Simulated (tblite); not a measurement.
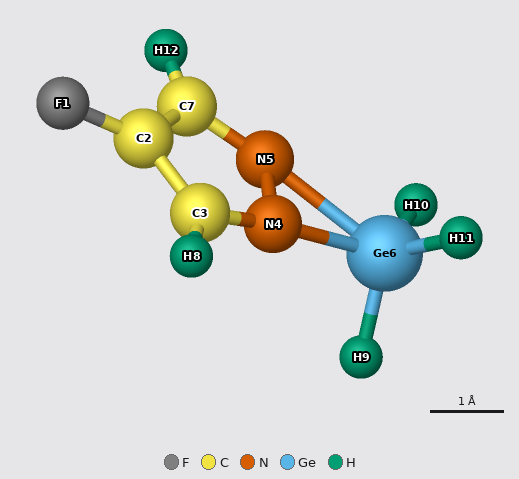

**Figure 1.** The input geometry (ball-and-stick view, seen at a tilt; atoms are numbered from 1 in the order of the input). Sticks mark near contacts. Bond lengths as drawn: C–C 1.39 Å, C–F 1.34 Å, C–H 1.07 Å, C–N 1.32 to 1.33 Å, Ge–H 1.50 to 1.52 Å, Ge–N 1.95 to 2.11 Å and N–N 1.35 Å.

## Saddle-point search of C₃H₅FGeN₂

The run: saddle-point search of C₃H₅FGeN₂. Method and program: GFN2-xTB saddle search (eigenvector following) and harmonic vibrations, gas phase (tblite 0.8.0).

**Input**
```
{"job": {"xc": "GFN2-xTB", "basis": "xTB", "kind": "saddle"}, "charge": 0, "multiplicity": 1}
F      1.839543     2.568565    -0.774301
C      1.075317     1.523748    -0.427608
C      0.872915     0.364002    -1.160379
N      0.045318    -0.399336    -0.451218
N     -0.288279     0.229257     0.699221
Ge    -1.142652    -1.680720     0.405349
C      0.324883     1.402691     0.735438
H      1.269917     0.073129    -2.112599
H     -0.181190    -2.833988     0.478534
H     -1.855182    -1.548933     1.736562
H     -2.169192    -1.774354    -0.689009
H      0.208603     2.075940     1.560009
```

The first line tells a small driver script what to run in tblite; the rest is the geometry in Å.

Hardware: 1 CPU thread, shared host.

Launched with:
```bash
OMP_NUM_THREADS=1 python <driver script> task.json out
```

**Log**
```
step      E/eV     max force
  0    -583.57326   0.0558
  1    -583.57216   0.0067
  2    -583.57221   0.0024
  3    -583.56208   0.4808
  4    -583.60367   0.0898
  5    -583.61882   0.1891
  6    -583.60982   0.0448
  7    -583.61952   0.0547
  8    -583.62764   0.0498
  9    -583.63698   0.0434
 10    -583.64506   0.1652
 11    -583.64088   0.0291
 12    -583.64538   0.0507
 13    -583.64790   0.0624
 14    -583.64867   0.0130
 15    -583.64868   0.0014
lowest wavenumbers (cm-1): -215.9 71.4 186.2 262.4 331.0 371.5
```

**Trajectory as extended XYZ (Å, eV, eV/Å), 12 frames, from step=0 to step=15**
```
12
Properties=species:S:1:pos:R:3:forces:R:3 step=0 energy=-583.57326
F     1.8395    2.5686   -0.7743    0.0140  -0.0180  -0.0250
C     1.0753    1.5237   -0.4276   -0.0330   0.0290   0.0110
C     0.8729    0.3640   -1.1604    0.0150   0.0300   0.0230
N     0.0453   -0.3993   -0.4512   -0.0130   0.0050   0.0060
N    -0.2883    0.2293    0.6992   -0.0090  -0.0020   0.0130
Ge   -1.1427   -1.6807    0.4053    0.0160  -0.0030  -0.0260
C     0.3249    1.4027    0.7354    0.0080  -0.0090   0.0280
H     1.2699    0.0731   -2.1126   -0.0300  -0.0290   0.0370
H    -0.1812   -2.8340    0.4785   -0.0120  -0.0280  -0.0190
H    -1.8552   -1.5489    1.7366    0.0200   0.0200  -0.0160
H    -2.1692   -1.7744   -0.6890   -0.0010  -0.0320  -0.0150
H     0.2086    2.0759    1.5600    0.0260   0.0380  -0.0160
12
Properties=species:S:1:pos:R:3:forces:R:3 step=1 energy=-583.57216
F     1.8316    2.5750   -0.7704   -0.0010  -0.0010   0.0000
C     1.0703    1.5271   -0.4272   -0.0020  -0.0030   0.0010
C     0.8796    0.3689   -1.1659   -0.0020   0.0000   0.0040
N     0.0585   -0.4058   -0.4654    0.0020   0.0050   0.0010
N    -0.2819    0.2117    0.6893    0.0050   0.0020  -0.0040
Ge   -1.1443   -1.6707    0.4166   -0.0030  -0.0030   0.0020
C     0.3222    1.3918    0.7353    0.0000  -0.0030  -0.0020
H     1.2775    0.0786   -2.1169   -0.0010   0.0010   0.0000
H    -0.1899   -2.8312    0.4828    0.0000   0.0010   0.0000
H    -1.8622   -1.5446    1.7465    0.0000   0.0010  -0.0020
H    -2.1658   -1.7673   -0.6833    0.0010   0.0000   0.0000
H     0.2043    2.0665    1.5587    0.0010   0.0000   0.0000
12
Properties=species:S:1:pos:R:3:forces:R:3 step=2 energy=-583.57221
F     1.8300    2.5758   -0.7712   -0.0010   0.0000   0.0000
C     1.0697    1.5273   -0.4274   -0.0010   0.0000   0.0000
C     0.8782    0.3696   -1.1667   -0.0010   0.0000   0.0000
N     0.0594   -0.4062   -0.4650    0.0010   0.0000   0.0000
N    -0.2789    0.2101    0.6909    0.0020   0.0000   0.0000
Ge   -1.1449   -1.6706    0.4165    0.0000   0.0000   0.0000
C     0.3242    1.3907    0.7364    0.0010  -0.0010   0.0000
H     1.2746    0.0803   -2.1186   -0.0010   0.0010  -0.0010
H    -0.1891   -2.8293    0.4875    0.0000   0.0000   0.0020
H    -1.8672   -1.5417    1.7435   -0.0020   0.0010  -0.0010
H    -2.1633   -1.7708   -0.6863    0.0010  -0.0010  -0.0010
H     0.2073    2.0648    1.5604    0.0010  -0.0010   0.0010
12
Properties=species:S:1:pos:R:3:forces:R:3 step=4 energy=-583.60367
F     1.8738    2.5519   -0.7274    0.0030  -0.0320   0.0250
C     1.0877    1.5125   -0.4133   -0.0180  -0.0150   0.0300
C     0.9199    0.3517   -1.1538   -0.0360  -0.0240   0.0460
N     0.0271   -0.3938   -0.5096    0.0060   0.0310  -0.0260
N    -0.3762    0.2440    0.6141    0.0300   0.0690  -0.0490
Ge   -1.1307   -1.6693    0.4351    0.0320   0.0050   0.0030
C     0.2635    1.4033    0.7010   -0.0100  -0.0210  -0.0330
H     1.3638    0.0505   -2.0813    0.0080  -0.0080   0.0280
H    -0.3319   -2.9191    0.1393   -0.0030  -0.0100  -0.0250
H    -1.5135   -1.7114    1.9024    0.0470  -0.0050   0.0020
H    -2.3292   -1.4861   -0.4371   -0.0410   0.0020   0.0150
H     0.1164    2.0829    1.5159   -0.0170   0.0070  -0.0160
12
Properties=species:S:1:pos:R:3:forces:R:3 step=5 energy=-583.61882
F     1.9256    2.5221   -0.6828   -0.0390  -0.0800   0.0460
C     1.1028    1.5007   -0.4005   -0.0500  -0.0160   0.0620
C     0.9316    0.3472   -1.1515   -0.1100  -0.0710   0.0860
N    -0.0140   -0.3730   -0.5501    0.0810   0.0620  -0.0790
N    -0.4428    0.2724    0.5607    0.1100   0.1420  -0.0590
Ge   -1.1205   -1.6648    0.4429   -0.0690  -0.0490  -0.0300
C     0.2319    1.4096    0.6816   -0.0150  -0.0560  -0.0600
H     1.4032    0.0383   -2.0633   -0.0070  -0.0100   0.0490
H    -0.3289   -2.9177    0.0921   -0.0550   0.0770   0.0000
H    -1.4239   -1.7316    1.9368    0.0770   0.0110  -0.0990
H    -2.3673   -1.4757   -0.3746    0.0940  -0.0210   0.1030
H     0.0729    2.0896    1.4940   -0.0170   0.0110  -0.0180
12
Properties=species:S:1:pos:R:3:forces:R:3 step=6 energy=-583.60982
F     1.8997    2.5352   -0.7030    0.0090  -0.0240   0.0220
C     1.0949    1.5057   -0.4062   -0.0020  -0.0090   0.0110
C     0.9192    0.3525   -1.1569   -0.0100  -0.0120   0.0150
N     0.0035   -0.3815   -0.5346    0.0010   0.0200  -0.0260
N    -0.4047    0.2551    0.5883   -0.0070   0.0350  -0.0270
Ge   -1.1273   -1.6644    0.4394    0.0050   0.0030   0.0020
C     0.2540    1.4018    0.6950   -0.0170  -0.0110  -0.0160
H     1.3720    0.0501   -2.0792    0.0160  -0.0070   0.0130
H    -0.3188   -2.9072    0.1345   -0.0040   0.0020  -0.0230
H    -1.4870   -1.7113    1.9125    0.0430  -0.0070   0.0090
H    -2.3415   -1.4977   -0.4163   -0.0130   0.0070   0.0300
H     0.1064    2.0789    1.5118   -0.0210   0.0030  -0.0110
12
Properties=species:S:1:pos:R:3:forces:R:3 step=8 energy=-583.62764
F     1.9340    2.5102   -0.6583    0.0170  -0.0110   0.0210
C     1.1031    1.4932   -0.3939   -0.0050  -0.0030   0.0200
C     0.9372    0.3444   -1.1533   -0.0030  -0.0080   0.0070
N    -0.0195   -0.3717   -0.5748   -0.0220   0.0040  -0.0140
N    -0.4601    0.2715    0.5339   -0.0060   0.0110  -0.0370
Ge   -1.1192   -1.6556    0.4495   -0.0090  -0.0100   0.0060
C     0.2174    1.4028    0.6731    0.0030   0.0100  -0.0170
H     1.4231    0.0354   -2.0570    0.0060  -0.0020   0.0230
H    -0.3381   -2.9015    0.0770   -0.0110   0.0140  -0.0110
H    -1.3827   -1.7295    1.9440    0.0460   0.0000  -0.0190
H    -2.3728   -1.4639   -0.3392    0.0000  -0.0040   0.0350
H     0.0482    2.0817    1.4845   -0.0160  -0.0010  -0.0150
12
Properties=species:S:1:pos:R:3:forces:R:3 step=9 energy=-583.63698
F     1.9509    2.4990   -0.6253    0.0090  -0.0230   0.0230
C     1.1071    1.4863   -0.3857   -0.0090  -0.0060   0.0190
C     0.9533    0.3402   -1.1528   -0.0190  -0.0110   0.0100
N    -0.0267   -0.3701   -0.6066   -0.0030   0.0180  -0.0180
N    -0.4908    0.2740    0.4929    0.0100   0.0280  -0.0280
Ge   -1.1167   -1.6472    0.4594   -0.0120  -0.0120   0.0050
C     0.1926    1.3991    0.6566    0.0010  -0.0010  -0.0180
H     1.4649    0.0300   -2.0418   -0.0030   0.0000   0.0210
H    -0.3635   -2.8968    0.0398   -0.0050   0.0190  -0.0020
H    -1.3075   -1.7376    1.9644    0.0340   0.0070  -0.0260
H    -2.3964   -1.4379   -0.2790    0.0050  -0.0150   0.0270
H     0.0032    2.0779    1.4637   -0.0090  -0.0040  -0.0130
12
Properties=species:S:1:pos:R:3:forces:R:3 step=10 energy=-583.64506
F     2.0076    2.4555   -0.5606   -0.0720  -0.1000   0.0370
C     1.1196    1.4679   -0.3681   -0.0380   0.0000   0.0400
C     0.9545    0.3381   -1.1575   -0.1130  -0.0580   0.0470
N    -0.0743   -0.3465   -0.6640    0.1260   0.0730  -0.0610
N    -0.5560    0.2978    0.4303    0.1130   0.1200  -0.0110
Ge   -1.1100   -1.6346    0.4668   -0.0280   0.0070   0.0080
C     0.1636    1.3953    0.6389   -0.0110  -0.0540  -0.0540
H     1.4922    0.0237   -2.0301   -0.0230  -0.0030   0.0270
H    -0.3500   -2.8685    0.0160    0.0050   0.0090   0.0000
H    -1.2168   -1.7250    1.9817    0.0200   0.0240  -0.0540
H    -2.4241   -1.4555   -0.2156    0.0240  -0.0180   0.0230
H    -0.0358    2.0689    1.4476   -0.0030   0.0000  -0.0020
12
Properties=species:S:1:pos:R:3:forces:R:3 step=12 energy=-583.64538
F     1.9970    2.4615   -0.5658   -0.0190  -0.0430   0.0190
C     1.1166    1.4701   -0.3700   -0.0060  -0.0030   0.0100
C     0.9556    0.3387   -1.1581   -0.0340  -0.0160   0.0150
N    -0.0633   -0.3516   -0.6594    0.0320   0.0300  -0.0240
N    -0.5438    0.2909    0.4361    0.0240   0.0430  -0.0060
Ge   -1.1123   -1.6339    0.4671   -0.0070   0.0060  -0.0010
C     0.1669    1.3933    0.6403   -0.0100  -0.0210  -0.0170
H     1.4913    0.0262   -2.0317   -0.0050  -0.0020   0.0050
H    -0.3556   -2.8704    0.0195    0.0080   0.0070  -0.0010
H    -1.2256   -1.7217    1.9783    0.0120   0.0100  -0.0110
H    -2.4224   -1.4527   -0.2197    0.0070  -0.0100   0.0110
H    -0.0338    2.0668    1.4488   -0.0030  -0.0010   0.0000
12
Properties=species:S:1:pos:R:3:forces:R:3 step=13 energy=-583.64790
F     2.0284    2.4304   -0.5314   -0.0360  -0.0490   0.0140
C     1.1218    1.4579   -0.3602   -0.0030  -0.0010   0.0010
C     0.9472    0.3379   -1.1619   -0.0300  -0.0100   0.0190
N    -0.0938   -0.3355   -0.6863    0.0420   0.0330  -0.0190
N    -0.5762    0.3072    0.4099    0.0330   0.0460   0.0030
Ge   -1.1071   -1.6265    0.4667   -0.0080   0.0060  -0.0050
C     0.1563    1.3915    0.6354   -0.0140  -0.0280  -0.0160
H     1.4890    0.0223   -2.0305   -0.0040  -0.0020   0.0010
H    -0.3308   -2.8506    0.0191    0.0040   0.0060  -0.0010
H    -1.1930   -1.7024    1.9797    0.0040   0.0060  -0.0050
H    -2.4294   -1.4764   -0.2028    0.0120  -0.0050   0.0080
H    -0.0419    2.0613    1.4476   -0.0020  -0.0010   0.0010
12
Properties=species:S:1:pos:R:3:forces:R:3 step=15 energy=-583.64868
F     2.0496    2.4027   -0.5056   -0.0010  -0.0010   0.0000
C     1.1241    1.4472   -0.3528    0.0000   0.0000   0.0000
C     0.9392    0.3365   -1.1644    0.0000   0.0000   0.0000
N    -0.1166   -0.3228   -0.7048    0.0000   0.0000   0.0000
N    -0.5995    0.3204    0.3925    0.0000   0.0010   0.0000
Ge   -1.1018   -1.6196    0.4651    0.0000   0.0000   0.0000
C     0.1485    1.3897    0.6327    0.0000   0.0000   0.0000
H     1.4838    0.0182   -2.0303    0.0000   0.0000   0.0000
H    -0.3087   -2.8331    0.0194    0.0000   0.0000   0.0000
H    -1.1708   -1.6848    1.9788    0.0000   0.0000   0.0000
H    -2.4307   -1.4942   -0.1931    0.0000   0.0000   0.0000
H    -0.0466    2.0567    1.4480    0.0000   0.0000   0.0000
```

**Results in brief**

| quantity | value |
| --- | --- |
| outcome | converged |
| total energy | −583.6487 eV |
| point group | Cs |
| wall time | 2.7 s |
| peak memory | 0.19 GiB |

Hardware: one thread of Arm Neoverse V2. The machine was shared with other jobs.
